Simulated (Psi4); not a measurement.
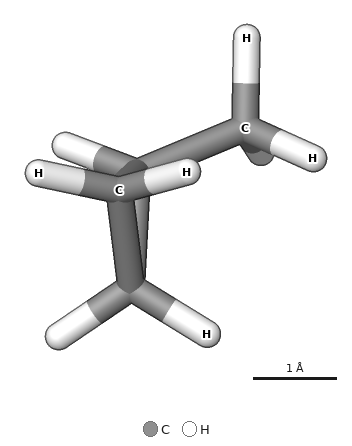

The input geometry (stick view, seen at a tilt). Bond lengths as drawn: C–C 1.50 Å and C–H 1.08 to 1.09 Å.

# C4H8: energy and gradient calculation (part 1 of 2)

- system: C4H8, multiplicity 3
- method: HF/STO-3G, UHF (Psi4 1.11)

The geometry is that of the parent species in another charge or spin state. The geometry comes from this level: PBE0-D4/def2-TZVP.

**The input (job.dat)**
```
memory 1600 MB

molecule m {
  0 3
  C     -1.75763427     1.95813421    -0.83223539
  C     -0.76137066    -0.25416816     0.63816051
  C      1.97608661    -0.36963043     1.34283938
  C      0.93635929    -2.13898100    -0.61434996
  H     -3.45706497     1.45433323    -1.89501736
  H     -2.23176655     3.53926806     0.41120440
  H     -0.34789858     2.62804212    -2.18679107
  H     -2.06376990    -1.02290875     2.02484154
  H      2.48952520    -1.14044972     3.16774790
  H      3.18059804     1.15821314     0.70222223
  H      1.44205001    -1.79996413    -2.57021650
  H      0.74058367    -4.11601247    -0.12415501
  units au
  symmetry c1
}

set basis STO-3G
set reference uhf
set puream true
set e_convergence 1e-09
set d_convergence 1e-08
set scf_type pk
set maxiter 200

energy_value, wavefunction = gradient('hf', return_wfn=True)
oeprop(wavefunction, 'DIPOLE', 'MAYER_INDICES', 'WIBERG_LOWDIN_INDICES', title='HF')
```

Hardware: 1 thread of Intel Xeon (Granite Rapids), 16 GiB of memory available, shared host.

Launched with:
```bash
psi4 -i job.dat -o job.out -n 1
```

**Log**
```
Psi4 1.11 release

gradient() will perform analytic gradient computation.

   => Loading Basis Set <=

    Name: STO-3G
    Role: ORBITAL
    Keyword: BASIS

         ---------------------------------------------------------
                                   SCF
                              UHF Reference
                        1 Threads,   1525 MiB Core
         ---------------------------------------------------------

  ==> Geometry <==

    Molecular point group: c1
    Full point group: C1

    Geometry (in Bohr), charge = 0, multiplicity = 3:

       Center              X                  Y                   Z               Mass
    ------------   -----------------  -----------------  -----------------  -----------------
         C           -1.837395286111     2.117772568472    -0.938172887284    12.000000000000
         C           -0.841131676111    -0.094529801528     0.532223012716    12.000000000000
         C            1.896325593889    -0.209992071528     1.236901882716    12.000000000000
         C            0.856598273889    -1.979342641528    -0.720287457284    12.000000000000
         H           -3.536825986111     1.613971588472    -2.000954857284     1.007825032230
         H           -2.311527566111     3.698906418472     0.305266902716     1.007825032230
         H           -0.427659596111     2.787680478472    -2.292728567284     1.007825032230
         H           -2.143530916111    -0.863270391528     1.918904042716     1.007825032230
         H            2.409764183889    -0.980811361528     3.061810402716     1.007825032230
         H            3.100837023889     1.317851498472     0.596284732716     1.007825032230
         H            1.362288993889    -1.640325771528    -2.676153997284     1.007825032230
         H            0.660822653889    -3.956374111528    -0.230092507284     1.007825032230

  Running in c1 symmetry.

  Rotational constants: A =      0.52558  B =      0.21394  C =      0.18801 [cm^-1]
  Rotational constants: A =  15756.50624  B =   6413.84361  C =   5636.48135 [MHz]
  Nuclear repulsion =  124.789240615485838

  Charge       = 0
  Multiplicity = 3
  Electrons    = 32
  Nalpha       = 17
  Nbeta        = 15

  ==> Algorithm <==

  SCF Algorithm Type is PK.
  DIIS enabled.
  MOM disabled.
  Fractional occupation disabled.
  Guess Type is SAD.
  Energy threshold   = 1.00e-09
  Density threshold  = 1.00e-08
  Integral threshold = 1.00e-12

  ==> Primary Basis <==

  Basis Set: STO-3G
    Blend: STO-3G
    Number of shells: 20
    Number of basis functions: 28
    Number of Cartesian functions: 28
    Spherical Harmonics?: true
    Max angular momentum: 1

  ==> Integral Setup <==

  Using in-core PK algorithm.
   Calculation information:
      Number of atoms:                  12
      Number of AO shells:              20
      Number of primitives:             60
      Number of atomic orbitals:        28
      Number of basis functions:        28

      Integral cutoff                 1.00e-12
      Number of threads:                 1

  Performing in-core PK
  Using 165242 doubles for integral storage.
  We computed 21726 shell quartets total.
  Whereas there are 22155 unique shell quartets.

  ==> DiskJK: Disk-Based J/K Matrices <==

    J tasked:                  Yes
    K tasked:                  Yes
    wK tasked:                  No
    Memory [MiB]:             1144
    Schwarz Cutoff:          1E-12

  Minimum eigenvalue in the overlap matrix is 2.0798667034E-01.
  Reciprocal condition number of the overlap matrix is 7.7614101023E-02.
    Using symmetric orthogonalization.

  ==> Pre-Iterations <==

  SCF Guess: Superposition of Atomic Densities via on-the-fly atomic UHF (no occupation information).

   -------------------------
    Irrep   Nso     Nmo
   -------------------------
     A         28      28
   -------------------------
    Total      28      28
   -------------------------

  ==> Iterations <==

                        Total Energy        Delta E     RMS |[F,P]|

   @UHF iter SAD:  -150.86013965450601   -1.50860e+02   0.00000e+00
   @UHF iter   1:  -153.78561749619803   -2.92548e+00   6.34860e-03 ADIIS/DIIS
   @UHF iter   2:  -153.82326551116000   -3.76480e-02   2.38198e-03 ADIIS/DIIS
   @UHF iter   3:  -153.83093926788789   -7.67376e-03   1.06162e-03 ADIIS/DIIS
   @UHF iter   4:  -153.83283972324466   -1.90046e-03   3.66979e-04 ADIIS/DIIS
   @UHF iter   5:  -153.83306867670959   -2.28953e-04   1.43666e-04 ADIIS/DIIS
   @UHF iter   6:  -153.83311378044621   -4.51037e-05   4.70622e-05 DIIS
   @UHF iter   7:  -153.83311831838009   -4.53793e-06   1.75581e-05 DIIS
   @UHF iter   8:  -153.83311901969140   -7.01311e-07   7.25466e-06 DIIS
   @UHF iter   9:  -153.83311913954628   -1.19855e-07   1.89853e-06 DIIS
   @UHF iter  10:  -153.83311914550080   -5.95452e-09   6.67955e-07 DIIS
   @UHF iter  11:  -153.83311914648601   -9.85210e-10   3.72263e-07 DIIS
   @UHF iter  12:  -153.83311914702188   -5.35863e-10   3.61217e-07 DIIS
   @UHF iter  13:  -153.83311914711823   -9.63496e-11   3.64312e-07 DIIS
   @UHF iter  14:  -153.83311914452170    2.59652e-09   2.54956e-07 DIIS
   @UHF iter  15:  -153.83311914289780    1.62390e-09   9.98204e-08 DIIS
   @UHF iter  16:  -153.83311914280014    9.76570e-11   4.44903e-08 DIIS
   @UHF iter  17:  -153.83311914279324    6.90648e-12   1.40519e-08 DIIS
   @UHF iter  18:  -153.83311914279332   -8.52651e-14   4.57474e-09 DIIS
  Energy and wave function converged.

  ==> Post-Iterations <==

   @Spin Contamination Metric:   3.226343513E-02
   @S^2 Expected:                2.000000000E+00
   @S^2 Observed:                2.032263435E+00
   @S   Expected:                1.000000000E+00
   @S   Observed:                1.000000000E+00

    Orbital Energies [Eh]
    ---------------------

    Alpha Occupied:

       1A    -11.047740     2A    -11.046645     3A    -10.996396
       4A    -10.995981     5A     -1.140406     6A     -0.934449
       7A     -0.810414     8A     -0.768134     9A     -0.643776
      10A     -0.583473    11A     -0.571962    12A     -0.516217
      13A     -0.472070    14A     -0.465663    15A     -0.457685
      16A     -0.436442    17A      0.039307

    Alpha Virtual:

      18A      0.558377    19A      0.633001    20A      0.654311
      21A      0.664695    22A      0.690000    23A      0.729165
      24A      0.744489    25A      0.794735    26A      0.816614
      27A      0.855019    28A      0.861275

    Beta Occupied:

       1A    -11.050758     2A    -11.023135     3A    -10.977725
       4A    -10.977626     5A     -1.059071     6A     -0.922146
       7A     -0.718235     8A     -0.704168     9A     -0.617891
      10A     -0.557410    11A     -0.525821    12A     -0.509168
      13A     -0.458015    14A     -0.456485    15A     -0.315815

    Beta Virtual:

      16A      0.080604    17A      0.568148    18A      0.600960
      19A      0.668424    20A      0.706834    21A      0.708352
      22A      0.745087    23A      0.756992    24A      0.786523
      25A      0.849889    26A      0.858810    27A      0.876127
      28A      0.885394

    Final Occupation by Irrep:
              A
    DOCC [    15 ]
    SOCC [     2 ]
    NA   [    17 ]
    NB   [    15 ]

  @UHF Final Energy:  -153.83311914279332

   => Energetics <=

    Nuclear Repulsion Energy =            124.7892406154858378
    One-Electron Energy =                -454.5231025234318167
    Two-Electron Energy =                 175.9007427651526712
    Total Energy =                       -153.8331191427933220

  UHF NO Occupations:
  HONO-2 :   15  A 1.9903807
  HONO-1 :   16  A 1.0000000
  HONO-0 :   17  A 1.0000000
  LUNO+0 :   18  A 0.0096193
  LUNO+1 :   19  A 0.0024993
  LUNO+2 :   20  A 0.0012371
  LUNO+3 :   21  A 0.0009113

Computation Completed

Properties will be evaluated at   0.000000,   0.000000,   0.000000 [a0]

Properties computed using the SCF density matrix

 Multipole Moments:

 ------------------------------------------------------------------------------------
     Multipole            Electronic (a.u.)      Nuclear  (a.u.)        Total (a.u.)
 ------------------------------------------------------------------------------------

 L = 1.  Multiply by 2.5417464519 to convert [e a0] to [Debye]
 Dipole X            :          0.1881190           -0.4394498           -0.2513307
 Dipole Y            :         -0.8493286            0.9810767            0.1317480
 Dipole Z            :          0.6680656           -0.6536765            0.0143891
 Magnitude           :                                                    0.2841333

 ------------------------------------------------------------------------------------

	total time  =          0 seconds =       0.00 minutes

         ------------------------------------------------------------
                                   SCF GRAD
         ------------------------------------------------------------

  ==> Geometry <==

    Molecular point group: c1
    Full point group: C1

    Geometry (in Bohr), charge = 0, multiplicity = 3:

       Center              X                  Y                   Z               Mass
    ------------   -----------------  -----------------  -----------------  -----------------
         C           -1.837395286111     2.117772568472    -0.938172887284    12.000000000000
         C           -0.841131676111    -0.094529801528     0.532223012716    12.000000000000
         C            1.896325593889    -0.209992071528     1.236901882716    12.000000000000
         C            0.856598273889    -1.979342641528    -0.720287457284    12.000000000000
         H           -3.536825986111     1.613971588472    -2.000954857284     1.007825032230
         H           -2.311527566111     3.698906418472     0.305266902716     1.007825032230
         H           -0.427659596111     2.787680478472    -2.292728567284     1.007825032230
         H           -2.143530916111    -0.863270391528     1.918904042716     1.007825032230
         H            2.409764183889    -0.980811361528     3.061810402716     1.007825032230
         H            3.100837023889     1.317851498472     0.596284732716     1.007825032230
         H            1.362288993889    -1.640325771528    -2.676153997284     1.007825032230
         H            0.660822653889    -3.956374111528    -0.230092507284     1.007825032230

  Nuclear repulsion =  124.789240615485838

  ==> Basis Set <==

  Basis Set: STO-3G
    Blend: STO-3G
    Number of shells: 20
    Number of basis functions: 28
    Number of Cartesian functions: 28
    Spherical Harmonics?: true
    Max angular momentum: 1

  ==> DirectJKGrad: Integral-Direct SCF Gradients <==

    Gradient:                    1
    J tasked:                  Yes
    K tasked:                  Yes
    wK tasked:                  No
    Integrals threads:           1
    Schwarz Cutoff:          1E-12

  -Total Gradient:
     Atom            X                  Y                   Z
    ------   -----------------  -----------------  -----------------
       1       -0.003626436246    -0.004546862005     0.006093025619
       2        0.364207983883    -0.156487179869    -0.051950055909
       3       -0.243620893366     0.028609536723    -0.041473450553
       4       -0.170212513783     0.153379311672     0.096739586305
       5        0.000017114362    -0.001264816584    -0.001455808612
       6        0.001338051666     0.000933648947     0.000972416971
       7        0.004313305422     0.001991062286    -0.004088380047
       8       -0.000987369256    -0.003274220159     0.003488975947
       9        0.014660100622    -0.002255505904     0.004246626504
      10        0.014699008907     0.001201572388     0.001214814581
      11        0.009605178896    -0.007505135121    -0.008476724209
      12        0.009606468895    -0.010781412374    -0.005311026597

	total time  =          1 seconds =       0.02 minutes

Properties will be evaluated at   0.000000,   0.000000,   0.000000 [a0]

Properties computed using the HF density matrix

 Multipole Moments:

 ------------------------------------------------------------------------------------
     Multipole            Electronic (a.u.)      Nuclear  (a.u.)        Total (a.u.)
 ------------------------------------------------------------------------------------

 L = 1.  Multiply by 2.5417464519 to convert [e a0] to [Debye]
 Dipole X            :          0.1881190           -0.4394498           -0.2513307
 Dipole Y            :         -0.8493286            0.9810767            0.1317480
 Dipole Z            :          0.6680656           -0.6536765            0.0143891
 Magnitude           :                                                    0.2841333

 ------------------------------------------------------------------------------------

  Mayer Bond Indices:

  Total Bond Index:
  Irrep: 1 Size: 12 x 12

                 1                   2                   3                   4                   5

    1     0.00000000000000     1.01505393251716     0.00886623885726     0.00886476288380     0.96416470451155
    2     1.01505393251716     0.00000000000000     0.55244496666123     0.55254486553054     0.01756141622986
    3     0.00886623885726     0.55244496666123     0.00000000000000     0.99776635166187     0.00148359203527
    4     0.00886476288380     0.55254486553054     0.99776635166187     0.00000000000000     0.00505092969176
    5     0.96416470451155     0.01756141622986     0.00148359203527     0.00505092969176     0.00000000000000
    6     0.96416807987454     0.01755888727645     0.00505056682866     0.00148385528791     0.00216999887703
    7     0.98107027102833     0.00265106615216     0.00121155822222     0.00121121514724     0.00142327025958
    8     0.00268630438358     0.95781888757463     0.00398122390480     0.00398352672622     0.00060718211411
    9     0.00329178887648     0.00498477109898     0.96762408785137     0.00679188954487     0.00023044664729
   10     0.00258437400232     0.00506159957732     0.96657379704386     0.00662896616871     0.00037867681128
   11     0.00258389875388     0.00506864676848     0.00662729468841     0.96656977250747     0.00010910574292
   12     0.00329230965811     0.00498403311281     0.00678836975508     0.96762781607877     0.00018296491179

                 6                   7                   8                   9                  10

    1     0.96416807987454     0.98107027102833     0.00268630438358     0.00329178887648     0.00258437400232
    2     0.01755888727645     0.00265106615216     0.95781888757463     0.00498477109898     0.00506159957732
    3     0.00505056682866     0.00121155822222     0.00398122390480     0.96762408785137     0.96657379704386
    4     0.00148385528791     0.00121121514724     0.00398352672622     0.00679188954487     0.00662896616871
    5     0.00216999887703     0.00142327025958     0.00060718211411     0.00023044664729     0.00037867681128
    6     0.00000000000000     0.00142316340402     0.00060667324954     0.00018295317007     0.00010882386916
    7     0.00142316340402     0.00000000000000     0.00623726873609     0.00000149409857     0.00044852018808
    8     0.00060667324954     0.00623726873609     0.00000000000000     0.00212384916652     0.00364505411615
    9     0.00018295317007     0.00000149409857     0.00212384916652     0.00000000000000     0.00308935788769
   10     0.00010882386916     0.00044852018808     0.00364505411615     0.00308935788769     0.00000000000000
   11     0.00037859731721     0.00044851784954     0.00364426390002     0.00463941863862     0.00156261471353
   12     0.00023052995606     0.00000148277466     0.00212385430213     0.00158415079294     0.00463750018879

                11                  12

    1     0.00258389875388     0.00329230965811
    2     0.00506864676848     0.00498403311281
    3     0.00662729468841     0.00678836975508
    4     0.96656977250747     0.96762781607877
    5     0.00010910574292     0.00018296491179
    6     0.00037859731721     0.00023052995606
    7     0.00044851784954     0.00000148277466
    8     0.00364426390002     0.00212385430213
    9     0.00463941863862     0.00158415079294
   10     0.00156261471353     0.00463750018879
   11     0.00000000000000     0.00308969353455
   12     0.00308969353455     0.00000000000000

  Alpha Contribution:
  Irrep: 1 Size: 12 x 12
```
